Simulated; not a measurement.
## What other settings do to the phonons of SnAu2 (built on the sites of a database entry of HfAu2)

Wanted: the effect of changed and faulty phonon settings on SnAu2 (built on the sites of a database entry of HfAu2).

Program: an electronic-structure code. Level of theory: DFT PBEsol, scalar-relativistic, plane waves, PAW. Results are calculated unless marked as measured.

The structure was built from a prototype and need not be the compound's stable phase.

## Step 1: The starting structure

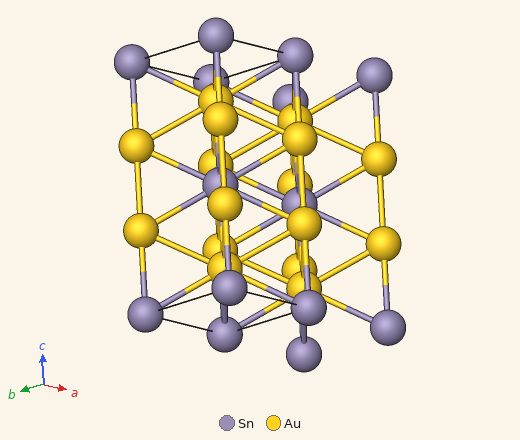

The cell as given, from a free direction (tin purple, gold yellow). 2×1×1 cells are drawn. This picture shows the conventional cell, with its axes. Some periodic images of atoms are drawn too.

## Step 2: Modes at Γ

The cell comes from relaxations at this level that are not shown. The zone centre comes first: it holds the modes that light can see, as far as symmetry allows. No field response is asked, since the mesh shows no gap.

The input, input.yaml:

```yaml
crystal:
  lattice:
    - [-1.8557664721, 1.8557664721, 4.2237681773]
    - [1.8557664721, -1.8557664721, 4.2237681773]
    - [1.8557664721, 1.8557664721, -4.2237681773]
  atoms:
    - { symbol: Sn, position: [0.0, 0.0, 0.0] }
    - { symbol: Au, position: [0.6680494542, 0.6680494542, 0.0] }
    - { symbol: Au, position: [0.3319505458, 0.3319505458, 0.0] }
kpoints:
  mp_grid: { grid: [16, 16, 16] }
hamiltonian:
  xc: pbesol
scf:
  occupations: { method: methfessel_paxton, width: 0.2 }
output:
  eigenvalues: true
phonons:
  method: dfpt
```

Launch:

```sh
> dft run input.yaml --threads 8 --pin off --max-ram 14336MiB --backend cpu --events-out ev --progress --plain --runs-dir out
```

Numbers of over 12 decimals in the logs are rounded to 6 here.

Output:

```text
zone centre: on kpoints.mp_grid the ground state, and the responses unless they are solved on pairs of k-points, stand on 621 of the mesh's 4096 k-points, reduced under 4 symmetry operations, with k and −k counted as one. Each operation leaves every solved displacement unchanged or reverses it
Engine: dft, x86_64-unknown-linux-gnu
Pseudopotentials: kind: paw
Pseudopotential: Sn, paw, valence charge 14, recommended cutoff 420 eV (normal), Sn.paw
Pseudopotential: Au, paw, valence charge 19, recommended cutoff 420 eV (normal), Au.paw
Functional definition: PBEsol
  exchange = pbesol_x
  correlation = pbesol_c
Crystal: 3 atoms, lattice volume = 58.184 Å³
Basis set: ecut = 420 eV, 1147 PW (Γ), exchange–correlation on 72×72×72 points (8 copies of the dense FFT grid, shifted against one another)
Bands: 32, of which v1, the nominal top of the filled ones, is band 26 counted from 1 (25 counted from 0)
Symmetry: 16 space group operations
k-points: 621 of 4096 (irreducible under 4 space group operations, time reversal used)
Non-local potential: Sn, projectors of the file, l = 0: 2, l = 1: 2, l = 2: 2, l = 3: 2
Non-local potential: Au, projectors of the file, l = 0: 3, l = 1: 2, l = 2: 2, l = 3: 1
PAW form: soft (Blöchl's): semilocal exchange-correlation on the pseudo side does not see the compensation charge
PAW frozen core: Sn, regenerated for the run's functional, and the local potential with it (the file was generated under x = pbe(κ = 0.804, μ = 0.219515), c = pbe(β = 0.066725))
PAW frozen core: Au, regenerated for the run's functional, and the local potential with it (the file was generated under x = pbe(κ = 0.804, μ = 0.219515), c = pbe(β = 0.066725))
PAW one-centre angular grid: Sn, 590 points (default); XC on 64 Gauss nodes
PAW one-centre angular grid: Au, 590 points (default); XC on 64 Gauss nodes
Initial density: superposition of atomic densities (neutral atoms: chi_scale 0, normalization atom), corrected by the library's trained network
Initial wavefunctions: pseudopotential atomic-orbital guess
Functional: x = pbesol(κ = 0.804, μ = 0.123457), c = pbesol(β = 0.046)
SCF iter   1: F=—  HF=-31964.303756 eV  |F-HF|=—  |Δ(HF+E_count)|=         —  Δρ=4.64e-3  dr2=1.09e-2  ethr=1.77e-3  ⟨swp⟩=5.9  Hψ=75555  notcnv=0  defer=4
preconditioner: auto → Kerker (q_TF=auto, 2.678 Å⁻¹)  [metal: Δε(μ)=0.005 eV  Ē_g=14.451 eV  σ=0.200 eV  W_gap=0.02  n_scr=14 (ndim 8)  ℏωp=29.2 eV  f_vac=0.000  D(μ)=0.76/eV (n_scr^D=2)]
SCF iter   2: F=—  HF=-31964.300454 eV  |F-HF|=—  |Δ(HF+E_count)|=   3.30e-3  S|Δr|=    0.00e0  Δρ=2.02e-3  dr2=2.10e-3  ethr=2.09e-5  ⟨swp⟩=2.0  Hψ=32031  notcnv=0  defer=4
SCF iter   3: F=—  HF=-31964.299875 eV  |F-HF|=—  |Δ(HF+E_count)|=   5.79e-4  S|Δr|=    0.00e0  Δρ=5.60e-4  dr2=2.92e-4  ethr=4.04e-6  ⟨swp⟩=2.2  Hψ=27795  notcnv=0  defer=4
SCF iter   4: F=—  HF=-31964.299786 eV  |F-HF|=—  |Δ(HF+E_count)|=   8.87e-5  S|Δr|=    0.00e0  Δρ=1.30e-4  dr2=2.09e-5  ethr=5.62e-7  ⟨swp⟩=2.2  Hψ=28636  notcnv=0  defer=4
SCF iter   5: F=—  HF=-31964.299779 eV  |F-HF|=—  |Δ(HF+E_count)|=   6.96e-6  S|Δr|=    0.00e0  Δρ=4.11e-5  dr2=8.93e-7  ethr=4.02e-8  ⟨swp⟩=2.0  Hψ=26839  notcnv=0  defer=4
SCF iter   6: F=—  HF=-31964.299779 eV  |F-HF|=—  |Δ(HF+E_count)|=   2.54e-7  S|Δr|=    0.00e0  Δρ=1.03e-5  dr2=5.73e-8  ethr=1.72e-9  ⟨swp⟩=2.0  Hψ=30326  notcnv=0  defer=4
SCF iter   7: F=—  HF=-31964.299779 eV  |F-HF|=—  |Δ(HF+E_count)|=   1.18e-8  S|Δr|=    0.00e0  Δρ=3.80e-6  dr2=7.50e-9  ethr=1.10e-10  ⟨swp⟩=2.0  Hψ=29912  notcnv=0  defer=4
SCF iter   8: F=—  HF=-31964.299779 eV  |F-HF|=—  |Δ(HF+E_count)|=  2.69e-10  S|Δr|=    0.00e0  Δρ=5.27e-7  dr2=1.68e-10  ethr=1.44e-11  ⟨swp⟩=2.0  Hψ=30354  notcnv=0  defer=4
SCF iter   9: F=—  HF=-31964.299779 eV  |F-HF|=—  |Δ(HF+E_count)|=  3.64e-12  S|Δr|=    0.00e0  Δρ=1.47e-7  dr2=1.48e-11  ethr=1.00e-12  ⟨swp⟩=1.0  Hψ=19153  notcnv=0  defer=4
SCF iter  10: F=-31964.299779 eV  HF=-31964.299779 eV  |F-HF|=3.64e-12  |Δ(HF+E_count)|=  3.64e-12  S|Δr|=    0.00e0  Δρ=3.42e-8  dr2=5.79e-13  ethr=1.00e-12  ⟨swp⟩=9.4  Hψ=98817  notcnv=0
SCF 1 converged in 10 iterations: F = -31964.299779 eV  dr2 = 5.79e-13
  greatest PAW one-centre occupation: 1.001 electrons in one spin orbital (limit 2), on the Au atom at site 2 (counted from 0), in its partial waves of l = 0
DFPT response loops at Γ: preconditioner auto → Kerker (q_TF=auto, 2.678 Å⁻¹) (partly filled bands, converged f_vac=0.000); β = 1.00, the filter's whole step (`scf.mixing.beta` (0.50) is not read by the response loops under this deck's `scf.mixing.preconditioner`; to damp them name `kerker` or `kerker_dos`, under which they read `scf.mixing.beta`, and type it under 1.00, their step now; both keys bind the ground state too); Broyden in place of MSR1
SCF converged after 10 iterations
Stability not checked: this state was not tested for a lower state beside it, because cold or Methfessel-Paxton smearing, or corrected tetrahedra, fill the levels in a way that the test cannot read (fill_not_monotonic; see scf.lower_state_search)
Free energy (F): -31964.299779 eV
Harris-Foulkes:  -31964.299779 eV  (|F-HF|=3.64e-12)
Internal energy: -31964.300195 eV  (E = F + TS)
E sigma→0 (E₀):  -31964.299883 eV
Entropy (-TS):   0.000416 eV (0.139 meV/atom)
Fermi energy:    17.350414 eV
--- Per-component energies (eV) ---
  E_band       = -547.436706
  E_kinetic    = 1397.965893
  E_local      = -4543.841051  (includes V_loc(G=0)·N_el)
  E_nonlocal   = 123.301584
  E_hartree    = 2102.993076
  E_xc         = -833.423976
  E_vxc        = -647.530779  (∫ρ·V_xc dr)
  E_paw        = -23197.154489  (= ΣΔE_a)
  E_vpaw       = -1083.321237  (= ΣTr[D̂ρ^β])
  E_aug_tail   = 0.002793  (compensation charges beyond the density's cutoff)
  E_ewald      = -7015.047823
  E_core_change = 0.903798  (= ΣΔE_core)
  E_smearing   = 0.000416  (= −TS)
  E_closure    = -0.000000  (closes the sum)
  Σ components = -31964.299779   (vs F -31964.299779, Δ=0.00e0)
--- Band table (eV; the first three rows and the last of 621) ---
  k-point 0: bands = [... 22 lower, 13.2802, 14.1873, 16.8286, 18.9354, 21.2167, 21.2167, 21.2551, 22.4570, ... 2 higher]
  k-point 1: bands = [... 22 lower, 13.3379, 14.2144, 16.9831, 18.9987, 19.8002, 20.9527, 21.1803, 22.7313, ... 2 higher]
  k-point 2: bands = [... 22 lower, 13.4578, 14.2777, 17.3498, 18.5700, 19.1589, 19.9900, 20.3874, 22.1440, ... 2 higher]
  k-point 620: bands = [... 22 lower, 13.7422, 14.0693, 14.1310, 17.8853, 17.8853, 20.3508, 24.8031, 25.1999, ... 2 higher]
--- Phonons (Γ-DFPT): 4 representative perturbations + reference, on 621 of 4096 k-points (Σ response iterations 12) ---
  k mesh reduced under 4 symmetry operations, with k and −k counted as one. Each operation leaves every solved displacement unchanged or reverses it
  ASR residual: 7.224e-5 → 0.000e0 eV/Å²; symmetrization residual: 9.263e-6 eV/Å²
  ASR residual per site (eV/Å²): 1.33e-5 7.22e-5 7.22e-5
  Γ frequencies (cm⁻¹): 0.00 0.00 0.00 72.79 72.79 75.83 75.83 120.92 138.87
  non-analytic LO–TO correction: not included (Born effective charges unavailable; polar crystals: no LO–TO splitting at Γ)
```

Run time: 56 s. Hardware: 8 threads of Intel Xeon Platinum 8488C (Sapphire Rapids), shared host; peak memory 3.2 GiB.

In the SCF lines HF is the Harris–Foulkes energy and dr2 the Hartree energy of the density residual, in eV; the loop may stop once dr2 is under the threshold and the program's other checks hold. Hψ counts applications of the Hamiltonian.

Numbers from this step:

```yaml
volume_per_atom: 19.39 Å³
gap_on_the_k_mesh: 0 eV
sum_rule_residual_before_enforcement: 7.22e-5 eV/Å²
point_group: 4/mmm
highest_optical_mode_at_the_zone_centre_no_lo_to_term: 138.9 cm⁻¹
lowest_optical_zone_centre_mode: 72.79 cm⁻¹
```

Patterns of degenerate modes are one choice out of their space. Modes at Γ, with each element's share of the kinetic energy:

```csv
mode,frequency (cm⁻¹),symmetry,Sn %,Au %
1,0.0,acoustic,23,77
2,0.0,acoustic,23,77
3,0.0,acoustic,23,77
4,72.8,Eu,77,23
5,72.8,Eu,77,23
6,75.8,Eg,0,100
7,75.8,Eg,0,100
8,120.9,A1g,0,100
9,138.9,A2u,77,23
```

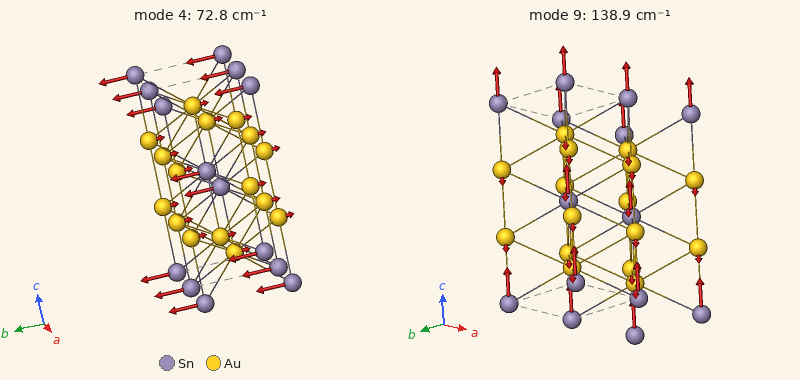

Displacement patterns of modes 4 and 9 at Γ; arrows are exaggerated. 2×1×1 conventional cells are drawn. Some periodic images of atoms are drawn too.

Before it was imposed, the acoustic sum rule was missed by 7.2e-5 eV/Å². Small misses are needed for a sound result but don't prove that mesh and cutoff are converged. The lowest optical mode is real, 72.8 cm⁻¹.

## Step 3: Response at finite wavevector

Stability and thermal properties need the whole zone. Linear response on a 2×2×2 q mesh gives force constants as far as a supercell of that size would.

Changes to input.yaml since step 2:

```diff
@@ -19 +19,10 @@
   method: dfpt
+  qmesh: [2, 2, 2]
+  temperatures: { t_max: 1000, t_step: 50 }
+  qpath:
+    path:
+      - [[0.0, 0.0, 0.0], [0.0, 0.0, 0.5], [0.25, 0.25, 0.25], [0.0, 0.5, 0.0], [0.0, 0.0, 0.0], [0.5, 0.5, -0.5], [0.29825991, 0.70174009, -0.29825991]]
+      - [[-0.29825991, 0.29825991, 0.29825991], [0.0, 0.0, 0.0]]
+      - [[0.0, 0.0, 0.5], [-0.09651982, 0.09651982, 0.5]]
+      - [[0.5, 0.5, -0.09651982], [0.5, 0.5, -0.5]]
+    npoints: 10
```

Output:

```text
Warning: phonons: the dynamical matrix that this run interpolates holds no multipole term above the dipole-dipole one, and a site of this crystal is no centre of inversion, so its interpolated transverse optical and acoustic branches and sound speeds can stay off near Gamma, and the density of states and the thermodynamics with them. What a run solves at a wave vector of phonons.qpoints, Gamma apart, where the deck admits one, is free of this, and under fd what a larger phonons.supercell samples
[...]
Crystal: 3 atoms, lattice volume = 58.184 Å³
Basis set: ecut = 420 eV, 1147 PW (Γ), exchange–correlation on 72×72×72 points (8 copies of the dense FFT grid, shifted against one another)
Bands: 32, of which v1, the nominal top of the filled ones, is band 26 counted from 1 (25 counted from 0)
Symmetry: 16 space group operations
k-points: 349 of 4096
[...]
SCF iter   1: F=—  HF=-31964.303761 eV  |F-HF|=—  |Δ(HF+E_count)|=         —  Δρ=4.65e-3  dr2=1.09e-2  ethr=1.77e-3  ⟨swp⟩=5.9  Hψ=42477  notcnv=0  defer=3
[...]
SCF iter  10: F=-31964.299779 eV  HF=-31964.299779 eV  |F-HF|=0.00e0  |Δ(HF+E_count)|=  1.09e-11  S|Δr|=    0.00e0  Δρ=3.46e-8  dr2=5.90e-13  ethr=1.00e-12  ⟨swp⟩=9.3  Hψ=55297  notcnv=0
SCF 1 converged in 10 iterations: F = -31964.299779 eV  dr2 = 5.90e-13
[...]
iter 1 solved again at ethr=1.08e-8 eV; its pass at ethr=3.10e-3 eV (dr2=5.59e-6 eV) is discarded
SCF iter   1: F=—  HF=-31964.299781 eV  |F-HF|=—  |Δ(HF+E_count)|=         —  Δρ=5.24e-7  dr2=1.78e-10  ethr=1.08e-8  ⟨swp⟩=4.2  Hψ=78558  notcnv=0
eigensolver tolerance schedule: the retry pair's looser diagonalisation over-reported the residual by 31472.52 of it (diagonalisation noise at 0.12 of the residual, at the tolerance the schedule requests for it); recorded, not acted on — ethr = c·dr2/N_el stays at c = 1.0e-1
[...]
SCF iter   2: F=—  HF=-31964.299779 eV  |F-HF|=—  |Δ(HF+E_count)|=   1.94e-6  S|Δr|=    0.00e0  Δρ=3.56e-7  dr2=8.24e-11  ethr=1.00e-12  ⟨swp⟩=2.9  Hψ=24691  notcnv=0
[...]
SCF iter   4: F=-31964.299779 eV  HF=-31964.299779 eV  |F-HF|=3.64e-12  |Δ(HF+E_count)|=  1.09e-11  S|Δr|=    0.00e0  Δρ=1.01e-7  dr2=6.58e-12  ethr=1.00e-12  ⟨swp⟩=1.6  Hψ=25779  notcnv=0
SCF 2 converged in 4 iterations: F = -31964.299779 eV  dr2 = 6.58e-12
phonons: the bands overlap, so this run is a metal and interpolates without the dipole-dipole term. If the crystal is really an insulator or semiconductor, its LO-TO splitting is missing
NSCF: frozen V_eff on 349 k-points
WARN: eigensolver did not converge (k=344): 1 band(s) unlocked after 20 sweeps at ethr=1.77e-12 eV (storage-precision floor; scheduled 1.00e-12 eV) (lowest unlocked band 31, counted from 0; max residual 3.21e-6 eV among the unlocked bands, 3.49e-6 eV over every band; other slots of this pass that fall short are told together in one closing line; warning suppressed until the next SCF loop or pass starts)
[...]
DFPT response loops at q = (0, 0, 0) (fractional): preconditioner auto → Kerker (q_TF=auto, 2.678 Å⁻¹) (partly filled bands, converged f_vac=0.000); β = 1.00, the filter's whole step (`scf.mixing.beta` (0.50) is not read by the response loops under this deck's `scf.mixing.preconditioner`; to damp them name `kerker` or `kerker_dos`, under which they read `scf.mixing.beta`, and type it under 1.00, their step now; both keys bind the ground state too); Broyden in place of MSR1
[...]
SCF converged after 10 iterations
[...]
Free energy (F): -31964.299779 eV
[...]
Internal energy: -31964.300195 eV  (E = F + TS)
E sigma→0 (E₀):  -31964.299883 eV
Entropy (-TS):   0.000416 eV (0.139 meV/atom)
Fermi energy:    17.350414 eV
[...]
--- Band table (eV; the first three rows and the last of 349) ---
  k-point 0: bands = [... 22 lower, 13.2802, 14.1873, 16.8286, 18.9354, 21.2167, 21.2167, 21.2551, 22.4570, ... 2 higher]
  k-point 1: bands = [... 22 lower, 13.3379, 14.2144, 16.9831, 18.9987, 19.8002, 20.9527, 21.1803, 22.7313, ... 2 higher]
  k-point 2: bands = [... 22 lower, 13.4578, 14.2777, 17.3498, 18.5700, 19.1589, 19.9900, 20.3874, 22.1440, ... 2 higher]
  k-point 348: bands = [... 22 lower, 13.7422, 14.0693, 14.1310, 17.8853, 17.8853, 20.3508, 24.8031, 25.1999, ... 2 higher]
--- Phonons (Γ-DFPT): 4 representative perturbations + reference (Σ response iterations 12) ---
  ASR residual: 7.267e-5 → 0.000e0 eV/Å²; symmetrization residual: 9.207e-6 eV/Å²
  ASR residual per site (eV/Å²): 1.42e-5 7.27e-5 7.27e-5
  Γ frequencies (cm⁻¹): 0.00 0.00 0.00 72.79 72.79 75.83 75.83 120.92 138.87
--- Phonons (arbitrary-q DFPT): 4 irreducible q on the 2×2×2 mesh ---
  q = [0.0000, 0.0000, 0.0000] (star 1, of the zone-centre solve; hermiticity 2.66e-6, symmetrization 6.21e-13): -0.00 -0.00 -0.00 72.79 72.79 75.83 75.83 120.92 138.87
  q = [0.0000, 0.0000, -0.5000] (star 2, 4 solved perturbations in 3438 linear systems a pass and spin channel, the states on 1098 of 4096 k-point pairs; hermiticity 9.64e-6, symmetrization 6.32e-13): 34.75 37.40 41.17 49.87 86.44 96.37 115.75 123.08 136.66
  q = [0.0000, -0.5000, 0.0000] (star 4, 6 solved perturbations on 1098 of 4096 k-point pairs; hermiticity 6.93e-6, symmetrization 5.40e-13): 49.95 52.48 53.78 57.98 69.01 71.70 89.92 133.74 158.78
[...]
sum rule: each row above includes the acoustic sum rule's correction from the zone centre's row sums; it moved no ω² by more than (0.32 cm⁻¹)²
  mesh force constants: q→R imaginary residual 1.92e-17; ASR residual 7.267e-5 → 0.000e0 eV/Å²; symmetrization residual 1.776e-15 eV/Å²
  interpolated dispersion: 94 rows × 9 modes
  density of states and harmonic sums: on the 18×18×24 q-mesh, interpolated from the force constants of a 2×2×2 supercell (no non-analytic term)
  largest difference from the sums on the solved wave vectors: F 9.80e-2 eV, S 1.29e-4 and C_V 3.08e-5 eV/K
  zero-point energy: 0.044062 eV/cell   skipped modes (ω ≤ 0): 48, of them read as no rigid motion or as one in doubt: 45 (1.775e-2 modes/cell left out, lowest -13.72 cm⁻¹)   left out of the sums: 2.01e-3 of the cell's modes: C_V's classical limit lies that fraction below 3 k_B per atom; for a crystal, a wire or a layer, F and S can be off by more, and a phonons.interpolated_qmesh denser along its periods is the remedy for the sampling
```

Run time: 4.3 min. Hardware: 8 threads; peak memory 4.9 GiB.

This step gave:

```
sum-rule residual before enforcement                    : 7.27e-5 eV/Å²
lowest frequency on the path                            : -13.74 cm⁻¹
highest frequency on the path or at a solved wavevector : 159.1 cm⁻¹
lowest mode on the q mesh (acoustic modes at Γ apart)   : 28.83 cm⁻¹
```

Frequencies (cm⁻¹) solved at each irreducible wavevector; negative means imaginary. Frequencies by wavevector, by row:

```csv
q in reciprocal lattice units,star,mode 1,mode 2,mode 3,mode 4,mode 5,mode 6,mode 7,mode 8,mode 9
0 0 0,1,0,0,0,72.8,72.8,75.8,75.8,120.9,138.9
0 0 -0.5,2,34.8,37.4,41.2,49.9,86.4,96.4,115.8,123.1,136.7
0 -0.5 0,4,50,52.5,53.8,58,69,71.7,89.9,133.7,158.8
-0.5 -0.5 -0.5,1,28.8,28.8,29.8,29.8,55.8,101.6,101.6,113.7,156.4
```

Symmetry leaves 4 wavevectors to solve. The lowest mode among them, the acoustic zeros apart, lies at q = (-0.5, -0.5, -0.5) and is real, 28.8 cm⁻¹. Between them the interpolated path dips to 14i cm⁻¹.

## Step 4: Test: finite displacements in the unit cell alone

The change under test: finite displacements in the unit cell alone. Against the base run the input also has a cap on SCF iterations.

input.yaml, the sections that differ from step 3:

```yaml
scf:
  occupations: { method: methfessel_paxton, width: 0.2 }
  max_iter: 70
phonons:
  method: fd
# crystal, kpoints, hamiltonian, output: as in step 3
```

Output:

```text
Error: invalid value for `phonons.supercell`: required by the finite-displacement method on a deck with neither qmesh nor qpoints — the diagonal repeat sets the real-space truncation of the force constants; set supercell: [n1, n2, n3], or qmesh: [n1, n2, n3] to solve the wavevectors of that mesh each in its own smallest supercell, or method: dfpt for the supercell-free response
```

Elapsed: 0.02 s, on 8 threads; peak memory 0.041 GiB.

The input was rejected at the start.

The program's message: “Error: invalid value for `phonons.supercell`: required by the finite-displacement method on a deck with neither qmesh nor qpoints — the diagonal repeat sets the real-space truncation of the force cons …”

The fault put into the input: finite displacements without a supercell.

(Continued in part 2 of 2.)

[Logs are printed without paths, hosts, clocks, repeated set-up lines and the standing remarks that a program may print on its own settings, such as how far it seeks lower states.]

[Hosts, paths, dates, database ids (printed as entryN), source tags and the programs' standing remarks are cut or masked in the printed files.]
